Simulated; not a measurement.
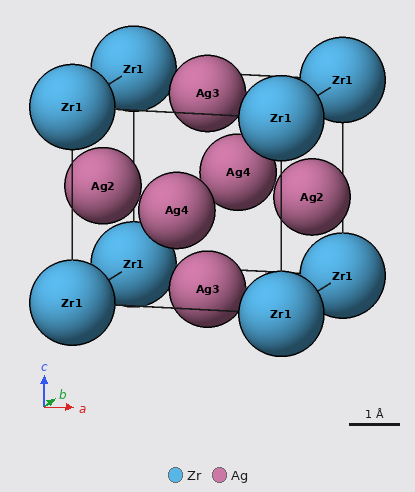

*The starting structure (spheres-only view of the cell of the calculation, seen slightly off an axis; atoms are numbered from 1 in the order of the input).*

**ZrAg$_{3}$: geometry relaxation (part 1 of 2)**

System: ZrAg$_{3}$ (P4/mmm, 4 atoms in the cell).
Method: DFT PBE, scalar-relativistic, plane waves, PAW, no spin polarisation.

The structure was made by swapping elements on the sites of another compound; it need not be a known phase. It belongs to a series of runs on one base structure; here: the structure that the rattled Cu3Au (L1_2) type (Pm-3m, No. 221) fell into. Figures and captions count atoms from 1; the log counts them from 0 in places.

## Output
```
Engine: dft, aarch64-unknown-linux-gnu
Pseudopotentials: kind: paw
Pseudopotential: Zr, paw, valence charge 12, recommended cutoff 420 eV (normal), Zr.paw
Pseudopotential: Ag, paw, valence charge 19, recommended cutoff 420 eV (normal), Ag.paw
Functional definition: PBE
  parameter kappa = 0.804
  parameter beta = 0.06672455060314922
  exchange = pbe_x(kappa = kappa, mu = beta*pi^2/3)
  correlation = pbe_c(beta = beta)
Crystal: 4 atoms, lattice volume = 77.755 Å³
Basis set: ecut = 420 eV, 1517 PW (Γ), exchange–correlation on 60×60×54 points (8 copies of the dense FFT grid, shifted against one another)
Bands: 42, of which v1, the nominal top of the filled ones, is band 35 counted from 1 (34 counted from 0)
Symmetry: 16 space group operations
Space group: P4/mmm (ITA 123), of the structure as read, at distance tolerance 4.3e-5 Å
k-points: 147 of 1200
Non-local potential: Zr, projectors of the file, l = 0: 3, l = 1: 2, l = 2: 2, l = 3: 2
Non-local potential: Ag, projectors of the file, l = 0: 3, l = 1: 2, l = 2: 2, l = 3: 1
PAW form: soft (Blöchl's): semilocal exchange-correlation on the pseudo side does not see the compensation charge
PAW one-centre angular grid: Zr, 590 points (default); XC on 64 Gauss nodes
PAW one-centre angular grid: Ag, 590 points (default); XC on 64 Gauss nodes
Initial density: superposition of atomic densities (neutral atoms: chi_scale 0, normalization atom), corrected by the library's trained network
Initial wavefunctions: pseudopotential atomic-orbital guess
Functional: x = pbe(κ = 0.804, μ = 0.2195149727645171), c = pbe(β = 0.06672455060314922)
SCF iter   1: F=—  HF=-26954.786415 eV  |F-HF|=—  |Δ(HF+E_count)|=         —  Δρ=4.08e-3  dr2=3.70e-2  ethr=1.77e-3  ⟨swp⟩=5.1  Hψ=19050  notcnv=0
preconditioner: auto → Kerker (q_TF=auto, 2.675 Å⁻¹)  [metal: Δε(μ)=0.004 eV  Ē_g=7.336 eV  σ=0.100 eV  W_gap=0.02  n_scr=26 (ndim 8)  ℏωp=25.6 eV  f_vac=0.000  D(μ)=6.54/eV (n_scr^D=80)]
SCF iter   2: F=—  HF=-26954.781904 eV  |F-HF|=—  |Δ(HF+E_count)|=   4.51e-3  Δρ=2.13e-3  dr2=9.80e-3  ethr=5.37e-5  ⟨swp⟩=1.0  Hψ=7352  notcnv=0
SCF iter   3: F=—  HF=-26954.779711 eV  |F-HF|=—  |Δ(HF+E_count)|=   2.19e-3  Δρ=7.59e-4  dr2=1.18e-3  ethr=1.42e-5  ⟨swp⟩=2.0  Hψ=7315  notcnv=0
SCF iter   4: F=—  HF=-26954.779406 eV  |F-HF|=—  |Δ(HF+E_count)|=   3.05e-4  Δρ=3.32e-4  dr2=1.74e-4  ethr=1.71e-6  ⟨swp⟩=2.2  Hψ=8239  notcnv=0
SCF iter   5: F=—  HF=-26954.779356 eV  |F-HF|=—  |Δ(HF+E_count)|=   5.06e-5  Δρ=1.19e-4  dr2=1.38e-5  ethr=2.52e-7  ⟨swp⟩=2.0  Hψ=8630  notcnv=0
SCF iter   6: F=—  HF=-26954.779381 eV  |F-HF|=—  |Δ(HF+E_count)|=   2.50e-5  Δρ=3.01e-5  dr2=8.49e-7  ethr=2.00e-8  ⟨swp⟩=2.0  Hψ=8608  notcnv=0
SCF iter   7: F=—  HF=-26954.779381 eV  |F-HF|=—  |Δ(HF+E_count)|=   8.29e-8  Δρ=1.44e-5  dr2=1.53e-7  ethr=1.23e-9  ⟨swp⟩=2.0  Hψ=9707  notcnv=0
SCF iter   8: F=-26954.779381 eV  HF=-26954.779381 eV  |F-HF|=4.59e-9  |Δ(HF+E_count)|=   2.21e-8  Δρ=4.48e-6  dr2=1.37e-8  ethr=1.45e-10  ⟨swp⟩=7.9  Hψ=21966  notcnv=0
SCF 1 converged in 8 iterations: F = -26954.779381 eV  dr2 = 1.37e-8
  greatest PAW one-centre occupation: 1.001 electrons in one spin orbital (limit 2), on the Ag atom at site 3 (counted from 0), in its partial waves of l = 0
relax step   1: F+E_penalty+E_count = -26954.77938082 eV  Δ(F+E_penalty+E_count) = +0.000e0 eV  max|allowed force component| = 3.767e-29 eV/Å  Δτ_max = 0.0000 Å  P = +0.160 GPa  Ω = 77.755 Å³  (8 SCF iters, dr2 threshold 1.00e-7 eV, accepted)
Crystal: 4 atoms, lattice volume = 78.049 Å³
Basis set: ecut = 420 eV, 1533 PW (Γ), exchange–correlation on 60×60×54 points (8 copies of the dense FFT grid, shifted against one another)
Initial density: handed on by an earlier stage of this run
Initial wavefunctions: those handed on with the density
iter 1 solved again at ethr=9.73e-7 eV; its pass at ethr=3.10e-3 eV (dr2=6.71e-4 eV) is discarded
SCF iter   1: F=—  HF=-26954.779742 eV  |F-HF|=—  |Δ(HF+E_count)|=         —  Δρ=7.28e-4  dr2=7.38e-4  ethr=9.73e-7  ⟨swp⟩=2.1  Hψ=24980  notcnv=0
preconditioner: auto → Kerker (q_TF=auto, 2.673 Å⁻¹)  [metal: Δε(μ)=0.008 eV  Ē_g=7.255 eV  σ=0.100 eV  W_gap=0.05  n_scr=26 (ndim 8)  ℏωp=25.6 eV  f_vac=0.000  D(μ)=6.75/eV (n_scr^D=80)]
SCF iter   2: F=—  HF=-26954.779604 eV  |F-HF|=—  |Δ(HF+E_count)|=   1.38e-4  Δρ=2.54e-4  dr2=6.99e-5  ethr=9.73e-7  ⟨swp⟩=2.3  Hψ=8927  notcnv=0
SCF iter   3: F=—  HF=-26954.779593 eV  |F-HF|=—  |Δ(HF+E_count)|=   1.11e-5  Δρ=1.25e-4  dr2=1.63e-5  ethr=1.01e-7  ⟨swp⟩=1.1  Hψ=6202  notcnv=0
SCF iter   4: F=—  HF=-26954.779590 eV  |F-HF|=—  |Δ(HF+E_count)|=   3.37e-6  Δρ=3.69e-5  dr2=1.08e-6  ethr=2.36e-8  ⟨swp⟩=2.4  Hψ=8548  notcnv=0
SCF iter   5: F=-26954.779589 eV  HF=-26954.779589 eV  |F-HF|=8.61e-8  |Δ(HF+E_count)|=   2.13e-7  Δρ=1.16e-5  dr2=1.41e-7  ethr=2.10e-10  ⟨swp⟩=5.0  Hψ=23890  notcnv=0
SCF 2 converged in 5 iterations: F = -26954.779589 eV  dr2 = 1.41e-7
[... from here on the iterations of each SCF are left out, up to the last one ...]
relax step   2: F+E_penalty+E_count = -26954.77958936 eV  Δ(F+E_penalty+E_count) = -2.085e-4 eV  max|allowed force component| = 9.861e-30 eV/Å  Δτ_max = 0.0000 Å  P = -0.197 GPa  Ω = 78.049 Å³  energy of the carried Pulay correction = -9.195e-5 eV  (5 SCF iters, dr2 threshold 1.45e-7 eV, accepted)
Crystal: 4 atoms, lattice volume = 78.063 Å³
preconditioner: auto → Kerker (q_TF=auto, 2.673 Å⁻¹)  [metal: Δε(μ)=0.005 eV  Ē_g=7.245 eV  σ=0.100 eV  W_gap=0.03  n_scr=26 (ndim 8)  ℏωp=25.6 eV  f_vac=0.000  D(μ)=6.69/eV (n_scr^D=80)]
SCF 3 converged in 4 iterations: F = -26954.780004 eV  dr2 = 3.33e-7
relax step   3: F+E_penalty+E_count = -26954.78000377 eV  Δ(F+E_penalty+E_count) = -4.144e-4 eV  max|allowed force component| = 5.049e-29 eV/Å  Δτ_max = 0.0000 Å  P = -0.217 GPa  Ω = 78.063 Å³  energy of the carried Pulay correction = -9.432e-5 eV  (4 SCF iters, dr2 threshold 3.54e-7 eV, accepted)
Crystal: 4 atoms, lattice volume = 78.072 Å³
preconditioner: auto → Kerker (q_TF=auto, 2.673 Å⁻¹)  [metal: Δε(μ)=0.000 eV  Ē_g=7.254 eV  σ=0.100 eV  W_gap=0.00  n_scr=26 (ndim 8)  ℏωp=25.6 eV  f_vac=0.000  D(μ)=6.63/eV (n_scr^D=80)]
SCF 4 converged in 4 iterations: F = -26954.780465 eV  dr2 = 4.00e-7
relax step   4: F+E_penalty+E_count = -26954.78046490 eV  Δ(F+E_penalty+E_count) = -4.611e-4 eV  max|allowed force component| = 9.072e-30 eV/Å  Δτ_max = 0.0000 Å  P = -0.229 GPa  Ω = 78.072 Å³  energy of the carried Pulay correction = -9.472e-5 eV  (4 SCF iters, dr2 threshold 4.00e-7 eV, accepted)
Crystal: 4 atoms, lattice volume = 78.070 Å³
preconditioner: auto → Kerker (q_TF=auto, 2.673 Å⁻¹)  [metal: Δε(μ)=0.008 eV  Ē_g=7.257 eV  σ=0.100 eV  W_gap=0.04  n_scr=26 (ndim 8)  ℏωp=25.6 eV  f_vac=0.000  D(μ)=6.60/eV (n_scr^D=80)]
SCF 5 converged in 5 iterations: F = -26954.780931 eV  dr2 = 1.80e-8
relax step   5: F+E_penalty+E_count = -26954.78093076 eV  Δ(F+E_penalty+E_count) = -4.659e-4 eV  max|allowed force component| = 2.073e-29 eV/Å  Δτ_max = 0.0000 Å  P = -0.228 GPa  Ω = 78.070 Å³  energy of the carried Pulay correction = -9.190e-5 eV  (5 SCF iters, dr2 threshold 4.00e-7 eV, accepted)
Crystal: 4 atoms, lattice volume = 77.705 Å³
Basis set: ecut = 420 eV, 1525 PW (Γ), exchange–correlation on 60×60×54 points (8 copies of the dense FFT grid, shifted against one another)
preconditioner: auto → Kerker (q_TF=auto, 2.675 Å⁻¹)  [metal: Δε(μ)=0.002 eV  Ē_g=7.286 eV  σ=0.100 eV  W_gap=0.01  n_scr=26 (ndim 8)  ℏωp=25.6 eV  f_vac=0.000  D(μ)=6.84/eV (n_scr^D=84)]
SCF 6 converged in 7 iterations: F = -26954.794677 eV  dr2 = 7.04e-8
relax step   6: F+E_penalty+E_count = -26954.79467665 eV  Δ(F+E_penalty+E_count) = -1.375e-2 eV  max|allowed force component| = 5.049e-29 eV/Å  Δτ_max = 0.0000 Å  P = +0.084 GPa  Ω = 77.705 Å³  energy of the carried Pulay correction = +5.660e-5 eV  (7 SCF iters, dr2 threshold 4.00e-7 eV, accepted)
Crystal: 4 atoms, lattice volume = 77.274 Å³
Basis set: ecut = 420 eV, 1523 PW (Γ), exchange–correlation on 60×60×54 points (8 copies of the dense FFT grid, shifted against one another)
preconditioner: auto → Kerker (q_TF=auto, 2.677 Å⁻¹)  [metal: Δε(μ)=0.003 eV  Ē_g=7.379 eV  σ=0.100 eV  W_gap=0.02  n_scr=26 (ndim 8)  ℏωp=25.7 eV  f_vac=0.000  D(μ)=5.30/eV (n_scr^D=64)]
SCF 7 converged in 7 iterations: F = -26954.850534 eV  dr2 = 6.39e-8
relax step   7: F+E_penalty+E_count = -26954.85053447 eV  Δ(F+E_penalty+E_count) = -5.586e-2 eV  max|allowed force component| = 1.262e-29 eV/Å  Δτ_max = 0.0000 Å  P = +0.288 GPa  Ω = 77.274 Å³  energy of the carried Pulay correction = +2.268e-4 eV  (7 SCF iters, dr2 threshold 4.00e-7 eV, accepted)
Crystal: 4 atoms, lattice volume = 76.584 Å³
Basis set: ecut = 420 eV, 1507 PW (Γ), exchange–correlation on 60×60×54 points (8 copies of the dense FFT grid, shifted against one another)
preconditioner: auto → Kerker (q_TF=auto, 2.681 Å⁻¹)  [metal: Δε(μ)=0.002 eV  Ē_g=10.767 eV  σ=0.100 eV  W_gap=0.01  n_scr=30 (ndim 8)  ℏωp=27.8 eV  f_vac=0.000  D(μ)=4.24/eV (n_scr^D=38)]
SCF 8 converged in 7 iterations: F = -26954.948526 eV  dr2 = 1.90e-7
relax step   8: F+E_penalty+E_count = -26954.94852591 eV  Δ(F+E_penalty+E_count) = -9.799e-2 eV  max|allowed force component| = 6.508e-29 eV/Å  Δτ_max = 0.0000 Å  P = +0.685 GPa  Ω = 76.584 Å³  energy of the carried Pulay correction = +4.809e-4 eV  (7 SCF iters, dr2 threshold 4.00e-7 eV, accepted)
Crystal: 4 atoms, lattice volume = 75.700 Å³
Basis set: ecut = 420 eV, 1487 PW (Γ), exchange–correlation on 60×60×54 points (8 copies of the dense FFT grid, shifted against one another)
preconditioner: auto → Kerker (q_TF=auto, 2.686 Å⁻¹)  [metal: Δε(μ)=0.002 eV  Ē_g=10.866 eV  σ=0.100 eV  W_gap=0.01  n_scr=30 (ndim 8)  ℏωp=28.0 eV  f_vac=0.000  D(μ)=2.80/eV (n_scr^D=22)]
SCF 9 converged in 7 iterations: F = -26955.070705 eV  dr2 = 1.34e-7
relax step   9: F+E_penalty+E_count = -26955.07070533 eV  Δ(F+E_penalty+E_count) = -1.222e-1 eV  max|allowed force component| = 9.861e-30 eV/Å  Δτ_max = 0.0000 Å  P = +1.386 GPa  Ω = 75.700 Å³  energy of the carried Pulay correction = +8.001e-4 eV  (7 SCF iters, dr2 threshold 4.00e-7 eV, accepted)
Crystal: 4 atoms, lattice volume = 75.358 Å³
Basis set: ecut = 420 eV, 1471 PW (Γ), exchange–correlation on 60×60×54 points (8 copies of the dense FFT grid, shifted against one another)
preconditioner: auto → Kerker (q_TF=auto, 2.689 Å⁻¹)  [metal: Δε(μ)=0.012 eV  Ē_g=10.916 eV  σ=0.100 eV  W_gap=0.07  n_scr=22 (ndim 8)  ℏωp=28.0 eV  f_vac=0.000  D(μ)=2.33/eV (n_scr^D=10)]
the search or the solves at the SCF's close seem to have found levels that the self-consistency loop had missed (the run counts 1). By its estimate they hold under 1e-12 electrons; where the run keeps them, the occupations were computed again with them
SCF 10 converged in 7 iterations: F = -26955.132806 eV  dr2 = 6.18e-8
relax step  10: F+E_penalty+E_count = -26955.13280624 eV  Δ(F+E_penalty+E_count) = -6.210e-2 eV  max|allowed force component| = 2.800e-29 eV/Å  Δτ_max = 0.0000 Å  P = +1.597 GPa  Ω = 75.358 Å³  energy of the carried Pulay correction = +9.458e-4 eV  (7 SCF iters, dr2 threshold 4.00e-7 eV, accepted)
Crystal: 4 atoms, lattice volume = 76.632 Å³
Basis set: ecut = 420 eV, 1495 PW (Γ), exchange–correlation on 60×60×54 points (8 copies of the dense FFT grid, shifted against one another)
preconditioner: auto → Kerker (q_TF=auto, 2.681 Å⁻¹)  [metal: Δε(μ)=0.007 eV  Ē_g=10.890 eV  σ=0.100 eV  W_gap=0.04  n_scr=22 (ndim 8)  ℏωp=27.8 eV  f_vac=0.000  D(μ)=2.15/eV (n_scr^D=10)]
SCF 11 converged in 7 iterations: F = -26955.138370 eV  dr2 = 3.25e-8
relax step  11: F+E_penalty+E_count = -26955.13837023 eV  Δ(F+E_penalty+E_count) = -5.564e-3 eV  max|allowed force component| = 2.603e-29 eV/Å  Δτ_max = 0.0000 Å  P = -0.222 GPa  Ω = 76.632 Å³  energy of the carried Pulay correction = +5.286e-4 eV  (7 SCF iters, dr2 threshold 4.00e-7 eV, accepted)
Crystal: 4 atoms, lattice volume = 76.472 Å³
preconditioner: auto → Kerker (q_TF=auto, 2.682 Å⁻¹)  [metal: Δε(μ)=0.014 eV  Ē_g=10.854 eV  σ=0.100 eV  W_gap=0.08  n_scr=22 (ndim 8)  ℏωp=27.8 eV  f_vac=0.000  D(μ)=2.22/eV (n_scr^D=10)]
SCF 12 converged in 5 iterations: F = -26955.138539 eV  dr2 = 3.75e-8
relax step  12: F+E_penalty+E_count = -26955.13853880 eV  Δ(F+E_penalty+E_count) = -1.686e-4 eV  max|allowed force component| = 2.651e-28 eV/Å  Δτ_max = 0.0000 Å  P = +0.001 GPa  Ω = 76.472 Å³  energy of the carried Pulay correction = +5.802e-4 eV  (5 SCF iters, dr2 threshold 1.47e-7 eV, accepted)
Basis set: ecut = 420 eV, 1495 PW (Γ), exchange–correlation on 72×72×48 points (8 copies of the dense FFT grid, shifted against one another)
Initial wavefunctions: pseudopotential atomic-orbital guess (no wavefunctions were taken with the density)
preconditioner: auto → Kerker (q_TF=auto, 2.682 Å⁻¹)  [metal: Δε(μ)=0.014 eV  Ē_g=10.859 eV  σ=0.100 eV  W_gap=0.08  n_scr=22 (ndim 8)  ℏωp=27.8 eV  f_vac=0.000  D(μ)=2.21/eV (n_scr^D=10)]
SCF 13 converged in 8 iterations: F = -26955.161213 eV  dr2 = 3.82e-12
relax step  13: F+E_penalty+E_count = -26955.16121303 eV  Δ(F+E_penalty+E_count) = -2.267e-2 eV  max|allowed force component| = 2.706e-28 eV/Å  Δτ_max = 0.0000 Å  P = +0.676 GPa  Ω = 76.472 Å³  stress off target by 1.02e0 GPa  SCF on the basis re-selected at this cell (its energy is not comparable with the rows above)  (8 SCF iters)
basis re-selected at this cell: Δ(F+E_penalty+E_count) = -2.267e-2 eV, ΔP = +0.675 GPa vs the last step (what re-selecting the basis moved, of the pressure what is left beyond the Pulay correction that the steps carried, after the strain that the cell walked since its last selection, with what the two solves' SCF thresholds leave and, on support functions, any second-order correction that the steps lacked; it is no measure of the basis error at this ecutwfc). The dense FFT grid was sized anew with the basis: this SCF ran on 36×36×24 points, the steps before it on 30×30×27, so part of this shift can come from that change (see relax.cell in the input reference). This SCF's stress stands 1.02e0 GPa from its target on what of the cell is left free (relax.cell.stress_tol is 5.00e-2 GPa) and its largest allowed force component is 2.71e-28 eV/Å (relax.f_tol is 1.00e-2 eV/Å): not within both, so this SCF does not close the relaxation
Crystal: 4 atoms, lattice volume = 76.936 Å³
Basis set: ecut = 420 eV, 1511 PW (Γ), exchange–correlation on 72×72×48 points (8 copies of the dense FFT grid, shifted against one another)
preconditioner: auto → Kerker (q_TF=auto, 2.679 Å⁻¹)  [metal: Δε(μ)=0.006 eV  Ē_g=10.836 eV  σ=0.100 eV  W_gap=0.04  n_scr=22 (ndim 8)  ℏωp=27.8 eV  f_vac=0.000  D(μ)=2.24/eV (n_scr^D=10)]
SCF 14 converged in 5 iterations: F = -26955.164638 eV  dr2 = 3.14e-7
relax step  14: F+E_penalty+E_count = -26955.16463771 eV  Δ(F+E_penalty+E_count) = -3.425e-3 eV  max|allowed force component| = 2.800e-29 eV/Å  Δτ_max = 0.0000 Å  P = +0.169 GPa  Ω = 76.936 Å³  energy of the carried Pulay correction = -1.577e-4 eV  (5 SCF iters, dr2 threshold 4.00e-7 eV, accepted)
Crystal: 4 atoms, lattice volume = 77.087 Å³
Basis set: ecut = 420 eV, 1503 PW (Γ), exchange–correlation on 72×72×48 points (8 copies of the dense FFT grid, shifted against one another)
preconditioner: auto → Kerker (q_TF=auto, 2.678 Å⁻¹)  [metal: Δε(μ)=0.002 eV  Ē_g=10.815 eV  σ=0.100 eV  W_gap=0.01  n_scr=22 (ndim 8)  ℏωp=27.7 eV  f_vac=0.000  D(μ)=2.28/eV (n_scr^D=10)]
SCF 15 converged in 5 iterations: F = -26955.164842 eV  dr2 = 4.28e-8
relax step  15: F+E_penalty+E_count = -26955.16484177 eV  Δ(F+E_penalty+E_count) = -2.041e-4 eV  max|allowed force component| = 1.302e-29 eV/Å  Δτ_max = 0.0000 Å  P = +0.009 GPa  Ω = 77.087 Å³  energy of the carried Pulay correction = -2.087e-4 eV  (5 SCF iters, dr2 threshold 1.68e-7 eV, accepted)
iter 1 solved again at ethr=4.24e-9 eV; its pass at ethr=3.10e-3 eV (dr2=2.93e-6 eV) is discarded
SCF iter   1: F=—  HF=-26955.165008 eV  |F-HF|=—  |Δ(HF+E_count)|=         —  Δρ=3.12e-5  dr2=1.50e-7  ethr=4.24e-9  ⟨swp⟩=4.0  Hψ=37233  notcnv=0
preconditioner: auto → Kerker (q_TF=auto, 2.678 Å⁻¹)  [metal: Δε(μ)=0.005 eV  Ē_g=10.811 eV  σ=0.100 eV  W_gap=0.03  n_scr=22 (ndim 8)  ℏωp=27.7 eV  f_vac=0.000  D(μ)=2.28/eV (n_scr^D=10)]
SCF iter   2: F=—  HF=-26955.165043 eV  |F-HF|=—  |Δ(HF+E_count)|=   3.50e-5  Δρ=1.63e-5  dr2=4.81e-8  ethr=2.18e-10  ⟨swp⟩=2.4  Hψ=9907  notcnv=0
SCF iter   3: F=—  HF=-26955.165043 eV  |F-HF|=—  |Δ(HF+E_count)|=   6.22e-8  Δρ=2.62e-6  dr2=3.42e-9  ethr=6.97e-11  ⟨swp⟩=2.1  Hψ=9058  notcnv=0
SCF iter   4: F=—  HF=-26955.165043 eV  |F-HF|=—  |Δ(HF+E_count)|=  6.77e-10  Δρ=8.36e-7  dr2=9.25e-10  ethr=4.95e-12  ⟨swp⟩=2.0  Hψ=9805  notcnv=0
SCF iter   5: F=—  HF=-26955.165043 eV  |F-HF|=—  |Δ(HF+E_count)|=  1.09e-10  Δρ=2.48e-7  dr2=6.12e-11  ethr=1.34e-12  ⟨swp⟩=2.1  Hψ=7938  notcnv=0
SCF iter   6: F=-26955.165043 eV  HF=-26955.165043 eV  |F-HF|=0.00e0  |Δ(HF+E_count)|=  7.28e-12  Δρ=1.12e-7  dr2=9.59e-12  ethr=1.00e-12  ⟨swp⟩=4.0  Hψ=19330  notcnv=0
SCF 16 converged in 6 iterations: F = -26955.165043 eV  dr2 = 9.59e-12
relax step  16: F+E_penalty+E_count = -26955.16504280 eV  Δ(F+E_penalty+E_count) = -2.010e-4 eV  max|allowed force component| = 2.248e-29 eV/Å  Δτ_max = 0.0000 Å  P = +0.007 GPa  Ω = 77.087 Å³  stress off target by 1.79e-2 GPa  SCF on the basis re-selected at this cell (its energy is not comparable with the rows above)  (6 SCF iters)
```

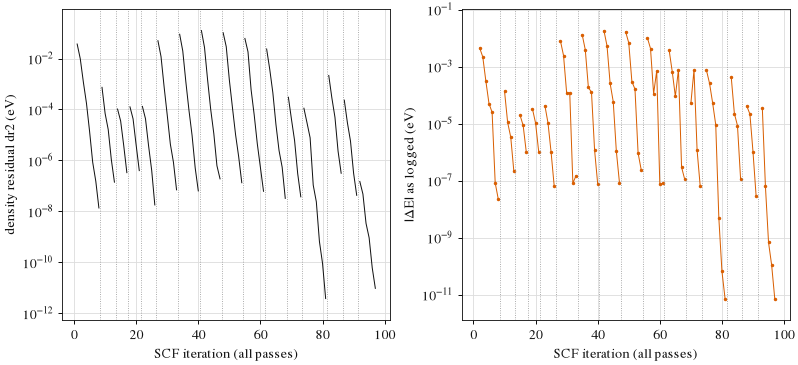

*Convergence of the self-consistent field: density residual dr2 and size of the energy change against the SCF iteration. The dotted lines part the SCF passes of the relaxation: geometry steps, rejected trials and re-solves on a re-selected basis.*

The 16 passes take 4 to 8 iterations each, 97 in all.

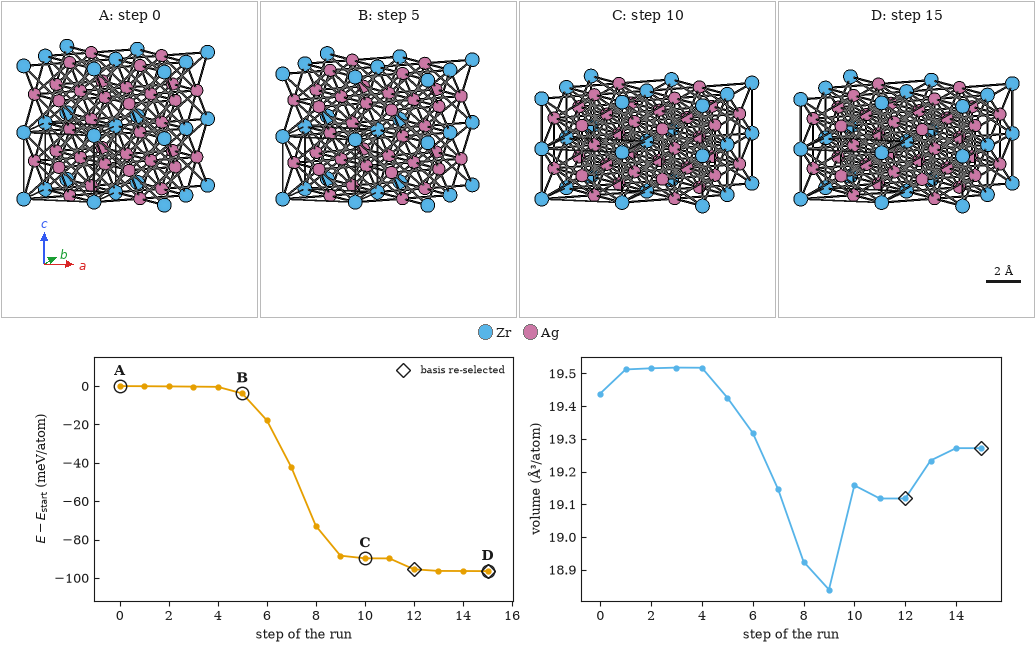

*Frames of the relaxation (ball-and-stick view of the cell of the calculation, repeated 2 × 2 × 2, seen slightly off an axis) above the curves, on which the letters mark them (the first geometry is step 0 here and step 1 in the log).*

The PBE cell relaxation behind this (4 atoms in its input) took 5.4 min of wall time on one thread of Arm Neoverse V2, with a peak memory of 0.59 GiB. The command was `dft run input.yaml --threads 1 --pin off --max-ram 2560MiB --backend cpu --events-out ev --progress --plain --runs-dir out`. The host was shared with other jobs. The program was a development build.
